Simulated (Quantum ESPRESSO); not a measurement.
# Band extrema and thermoelectric coefficients of GaP, part 6 of 7

Wanted: the gap, valleys, effective masses and constant-relaxation-time transport of GaP.

Quantum ESPRESSO 7.5; DFT PBEsol, scalar-relativistic, plane waves, GBRV ultrasoft pseudopotentials.

So far. Step 4 (Ground state): At this level the gap is 1.49 eV on the k-mesh of the self-consistent run, which can miss the band edges. Step 6 (Bands along a path): On this path the gap is indirect, 1.45 eV, with the valence top at Γ and the conduction bottom between Γ and X. The least direct gap is 1.83 eV. The relaxed cell has a = 5.430 Å (conventional setting).

### 9. Curvature at the band edges

The curvature is taken from levels at small steps around each extremum, in 13 directions and at two step lengths.

Contents of bands.in:

```
&control
  verbosity = 'high'
   calculation = 'bands'
   prefix = 'x'
   outdir = './tmp'
   pseudo_dir = './pseudo'
/
&system
  nbnd = 20
   ibrav = 0
   nat = 2
   ntyp = 2
   ecutwfc = 45.0
   ecutrho = 270.0
   occupations = 'fixed'
/
&electrons
  diago_full_acc = .true.
  diago_thr_init = 1.0d-9
   conv_thr = 1.0d-12
   mixing_beta = 0.7
   electron_maxstep = 100
/
ATOMIC_SPECIES
 P      30.9738  P.upf
 Ga     69.7230  Ga.upf
CELL_PARAMETERS angstrom
     0.000000000    2.714873464    2.714873464
     2.714873464    0.000000000    2.714873464
     2.714873464    2.714873464    0.000000000
ATOMIC_POSITIONS crystal
 P      0.000000000   0.000000000   0.000000000
 Ga     0.250000000   0.250000000   0.250000000
K_POINTS crystal
 212
   0.000000000  0.429787763  0.429787763 1
   0.000000000  0.447071185  0.447071185 1
   0.017283421  0.429787763  0.447071185 1
   0.017283421  0.447071185  0.429787763 1
   0.012221224  0.442008988  0.454230212 1
  -0.012221224  0.442008988  0.429787763 1
   0.012221224  0.454230212  0.442008988 1
  -0.012221224  0.429787763  0.442008988 1
      [... 204 more points cut here ...]
```

On the command line:

```
$ OMP_NUM_THREADS=1 mpirun -n 4 pw.x -nk 4 -in bands.in > bands.out
```

What it wrote:

```text
[banner, memory and clock lines left out]
Program PWSCF v.7.5

     Atomic positions and unit cell read from directory:
     ./tmp/x.save/

     Message from routine setup:
     using ibrav=0 with symmetry is DISCOURAGED, use correct ibrav instead

     G-vector sticks info

     bravais-lattice index     =            0
     lattice parameter (alat)  =       7.2554  a.u.
     unit-cell volume          =     270.0694 (a.u.)^3
     number of atoms/cell      =            2
     number of atomic types    =            2
     number of electrons       =        24.00
     number of Kohn-Sham states=           20
     kinetic-energy cutoff     =      45.0000  Ry
     charge density cutoff     =     270.0000  Ry
     Exchange-correlation= SLA  PW   PSX  PSC
                           (   1   4  10   8   0   0   0)

     celldm(1)=   7.255435  celldm(2)=   0.000000  celldm(3)=   0.000000
     celldm(4)=   0.000000  celldm(5)=   0.000000  celldm(6)=   0.000000

     crystal axes: (cart. coord. in units of alat)
               a(1) = (   0.000000   0.707107   0.707107 )
               a(2) = (   0.707107   0.000000   0.707107 )
               a(3) = (   0.707107   0.707107   0.000000 )

     reciprocal axes: (cart. coord. in units 2 pi/alat)
               b(1) = ( -0.707107  0.707107  0.707107 )
               b(2) = (  0.707107 -0.707107  0.707107 )
               b(3) = (  0.707107  0.707107 -0.707107 )

     PseudoPot. # 1 for P  read from file:
     ./pseudo/P.upf
     Pseudo is Ultrasoft + core correction, Zval =  5.0
     Using radial grid of  903 points,  6 beta functions with:
                l(1) =   0
                l(2) =   0
                l(3) =   1
                l(4) =   1
                l(5) =   2
                l(6) =   2
     Q(r) pseudized with  8 coefficients,  rinner =    1.300   1.300   1.300
                                                       1.300   1.300

     PseudoPot. # 2 for Ga read from file:
     ./pseudo/Ga.upf
     Pseudo is Ultrasoft + core correction, Zval = 19.0
     Using radial grid of  871 points,  6 beta functions with:
                l(1) =   0
                l(2) =   0
                l(3) =   1
                l(4) =   1
                l(5) =   2
                l(6) =   2
     Q(r) pseudized with  8 coefficients,  rinner =    1.250   1.250   1.250
                                                       1.250   1.250

     atomic species   valence    mass     pseudopotential
     P                 5.00    30.97380     P ( 1.00)
     Ga               19.00    69.72300     Ga( 1.00)

     24 Sym. Ops. (no inversion) found

   Cartesian axes

     site n.     atom                  positions (alat units)
         1        P      tau(   1) = (   0.0000000   0.0000000   0.0000000  )
         2        Ga     tau(   2) = (   0.3535534   0.3535534   0.3535534  )

   Crystallographic axes

     site n.     atom                  positions (cryst. coord.)
         1        P      tau(   1) = (  0.0000000  0.0000000  0.0000000  )
         2        Ga     tau(   2) = (  0.2500000  0.2500000  0.2500000  )

     number of k points=   212
                       cart. coord. in units 2pi/alat
        k(    1) = (   0.6078117  -0.0000000   0.0000000), wk =   0.0094340
        k(    2) = (   0.6322541   0.0000000  -0.0000000), wk =   0.0094340
        k(    3) = (   0.6078117   0.0244424  -0.0000000), wk =   0.0094340
        k(    4) = (   0.6078117  -0.0000000   0.0244424), wk =   0.0094340
        k(    5) = (   0.6250951   0.0172834  -0.0000000), wk =   0.0094340
        k(    6) = (   0.6250951  -0.0172834   0.0000000), wk =   0.0094340
        [...]

                       cryst. coord.
        k(    1) = (  -0.0000000   0.4297878   0.4297878), wk =   0.0094340
        k(    2) = (  -0.0000000   0.4470712   0.4470712), wk =   0.0094340
        k(    3) = (   0.0172834   0.4297878   0.4470712), wk =   0.0094340
        k(    4) = (   0.0172834   0.4470712   0.4297878), wk =   0.0094340
        k(    5) = (   0.0122212   0.4420090   0.4542302), wk =   0.0094340
        k(    6) = (  -0.0122212   0.4420090   0.4297878), wk =   0.0094340
        [...]

     Dense  grid:    20179 G-vectors     FFT dimensions: (  40,  40,  40)

     Smooth grid:    11017 G-vectors     FFT dimensions: (  32,  32,  32)

     Dynamical RAM for                 wfc:       0.42 MB

     Dynamical RAM for     wfc (w. buffer):       0.42 MB

     Dynamical RAM for           str. fact:       0.62 MB

     Dynamical RAM for           local pot:       0.00 MB

     Dynamical RAM for          nlocal pot:       0.76 MB

     Dynamical RAM for                qrad:       2.64 MB

     Dynamical RAM for          rho,v,vnew:       2.39 MB

     Dynamical RAM for           G-vectors:       1.24 MB

     Dynamical RAM for          h,s,v(r/c):       0.07 MB

     Dynamical RAM for          <psi|beta>:       0.01 MB

     Dynamical RAM for                 psi:       0.84 MB

     Dynamical RAM for                hpsi:       0.84 MB

     Dynamical RAM for                spsi:       0.84 MB

     Dynamical RAM for      wfcinit/wfcrot:       0.85 MB

     Dynamical RAM for           addusdens:      14.62 MB

     The potential is recalculated from file :
     ./tmp/x.save/charge-density

     Starting wfcs are   16 randomized atomic wfcs +    4 random wfcs

     Band Structure Calculation
     Davidson diagonalization with overlap

     Computing kpt #:     1  of    53 on this pool

     Computing kpt #:     2  of    53 on this pool

     Computing kpt #:     3  of    53 on this pool

     Computing kpt #:     4  of    53 on this pool

     Computing kpt #:     5  of    53 on this pool

     Computing kpt #:     6  of    53 on this pool

     Computing kpt #:     7  of    53 on this pool

     Computing kpt #:     8  of    53 on this pool

     Computing kpt #:     9  of    53 on this pool

     Computing kpt #:    10  of    53 on this pool

     Computing kpt #:    11  of    53 on this pool

     Computing kpt #:    12  of    53 on this pool

     Computing kpt #:    13  of    53 on this pool

     Computing kpt #:    14  of    53 on this pool

     Computing kpt #:    15  of    53 on this pool

     Computing kpt #:    16  of    53 on this pool

[...]
Computing kpt #:    46  of    53 on this pool

     Computing kpt #:    47  of    53 on this pool

     Computing kpt #:    48  of    53 on this pool

     Computing kpt #:    49  of    53 on this pool

     Computing kpt #:    50  of    53 on this pool

     Computing kpt #:    51  of    53 on this pool

     Computing kpt #:    52  of    53 on this pool

     Computing kpt #:    53  of    53 on this pool

     ethr =  1.00E-09,  avg # of iterations = 48.6

     End of band structure calculation

          k = 0.6078-0.0000 0.0000 (  1379 PWs)   bands (ev):

   -86.0829 -86.0827 -86.0827  -6.8506  -6.6646  -6.6646  -6.6619  -6.6032
    -2.0969   1.3569   5.1232   5.1232   9.2356   9.7650  17.6763  17.6763
    18.4444  19.8630  21.4766  21.4766

          k = 0.6323 0.0000-0.0000 (  1371 PWs)   bands (ev):

   -86.0827 -86.0827 -86.0827  -6.8526  -6.6631  -6.6631  -6.6628  -6.6027
    -1.9650   1.1841   5.0868   5.0868   9.2409   9.6629  17.9447  17.9447
    18.6520  19.9603  21.1729  21.1729

          k = 0.6078 0.0244-0.0000 (  1375 PWs)   bands (ev):

   -86.0828 -86.0827 -86.0827  -6.8504  -6.6650  -6.6649  -6.6614  -6.6033
    -2.0948   1.3570   5.1075   5.1154   9.2627   9.7882  17.5418  17.6733
    18.5215  19.8787  21.4080  21.4841

          k = 0.6078-0.0000 0.0244 (  1375 PWs)   bands (ev):

   -86.0828 -86.0827 -86.0827  -6.8504  -6.6650  -6.6649  -6.6614  -6.6033
    -2.0948   1.3570   5.1075   5.1154   9.2627   9.7882  17.5418  17.6733
    18.5215  19.8787  21.4080  21.4841

     [... levels at further points cut ...]
          k = 0.0106-0.0106-0.0106 (  1387 PWs)   bands (ev):

   -86.0830 -86.0830 -86.0830  -6.7306  -6.7303  -6.7303  -6.6251  -6.6251
    -4.8195   7.7474   7.7849   7.7849   9.6529  11.6124  11.6146  11.6146
    16.4286  17.4822  17.4822  20.0910

     XML data file, pseudopotentials, collected wavefunctions
```

Run time: 13 s. Hardware: 4 MPI ranks of Intel Xeon Platinum 8559C (Emerald Rapids), shared host; peak memory 0.09 GiB; 53 s of CPU time.

This step gave:

```yaml
gap: 1.447 eV
least_direct_gap_at_the_extrema: 1.835 eV
```

Principal masses from central differences at 0.008 and 0.03 1/Å; none where several bands meet, where no mass tensor could be fitted or where the gap at the point is too small for a parabola; 0.04 and 0.08 1/Å away from Γ, extrapolated to zero step, since the plane-wave count jumps with k. Band extrema:

```
      band     point  k1      k2      k3  valleys in the zone  degeneracy  E - E_VBM (eV)  direct gap there (eV)  m1 (m_e)  m2 (m_e)  m3 (m_e)  DOS mass of one valley (m_e)  conductivity mass (m_e)  non-parabolicity (1/eV)
conduction  Γ-X 0.86   0  0.4298  0.4298                    6           1           1.447                  4.112     0.224     0.224      1.11                         0.382                    0.305                        -
conduction         L   0       0    -0.5                    4           1           1.617                  2.761     0.132     0.132       1.8                         0.316                    0.192                        -
conduction         Γ   0       0       0                    1           1           1.835                  1.835     0.113     0.113     0.113                         0.113                    0.113                      0.8
   valence         Γ   0       0       0                    1           3               0                  1.835         -         -         -                             -                        -                        -
```

Cartesian directions of the cell. Directional masses, by row:

```
      band     point  branch from the edge  offset from the edge (eV)  m along 100 (m_e)  m along 010 (m_e)  m along 001 (m_e)  m along 110 (m_e)  m along 101 (m_e)  m along 011 (m_e)  m along 111 (m_e)
conduction  Γ-X 0.86                     1                          0               1.11              0.224              0.224              0.373              0.373              0.225              0.305
conduction         L                     1                          0              0.191              0.191              0.191              0.346              0.132              0.132              0.148
conduction         Γ                     1                          0              0.112              0.112              0.112              0.113              0.113              0.113              0.113
   valence         Γ                     1                          0              0.368              0.368              0.368               2.72               2.72               2.72               0.87
   valence         Γ                     2                          0              0.368              0.368              0.368              0.368              0.368              0.368               0.87
   valence         Γ                     3                          0              0.109              0.109              0.109             0.0869             0.0869             0.0869             0.0814
```

The band alignment (eV, zero at the valence-band maximum):

```
                     energy (eV)
conduction Γ-X 0.86         1.45
       conduction L         1.62
       conduction Γ         1.83
          valence Γ         0.00
          valence Γ         0.00
          valence Γ         0.00
```

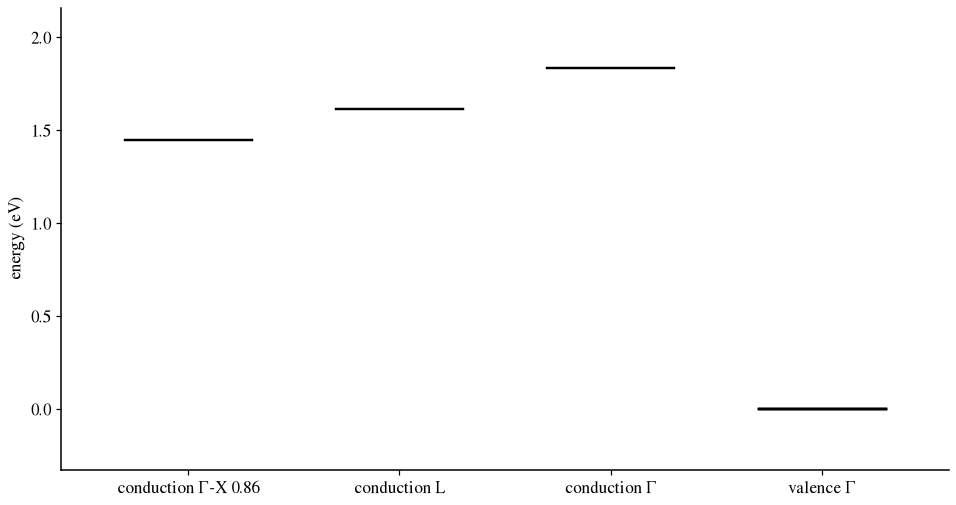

Band alignment.

The refined gap is 1.447 eV, 47 meV under the value on the ground-state mesh, which misses an extremum. The valence top is threefold here, which spin–orbit coupling would split.

(Continued in part 7 of 7.)

[Launcher and loader lines and one remark on files are left out of these logs.]

[Logs are printed without paths, hosts, clocks, repeated set-up lines and the standing remarks that a program may print on its own settings, such as how far it seeks lower states.]

[Hosts, paths, dates, database ids (printed as entryN), source tags and the programs' standing remarks are cut or masked in the printed files.]
